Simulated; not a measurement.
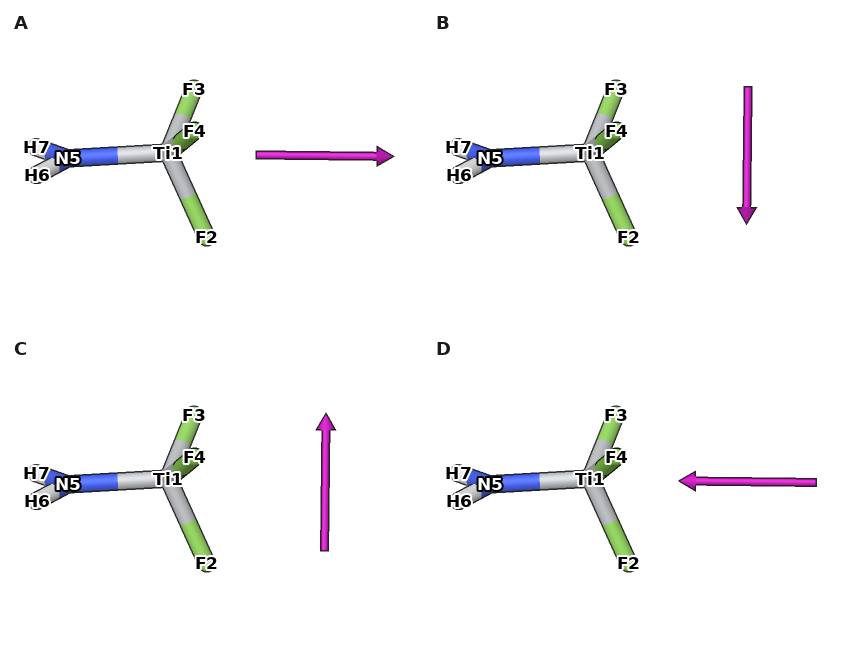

The same molecule four times, each with an arrow. Charge 0, singlet. Computed geometry: PBE0-D4/def2-TZVP optimisation. Properties computed with RKS PBE0-D4/def2-TZVP.

Which arrow points along the dipole moment, from the negative to the positive end?

D. The dipole moment is 2.91 D; it points from the side of F2 to the side of H6, H7 (the outermost atoms at the two ends).

The PBE0-D4/def2-TZVP relaxation behind this (7 atoms in its input) took 27 s (wall time) on one NVIDIA H100 GPU, with 4 threads of AMD EPYC 7R13. The host and GPU were shared, and the program was a development build.
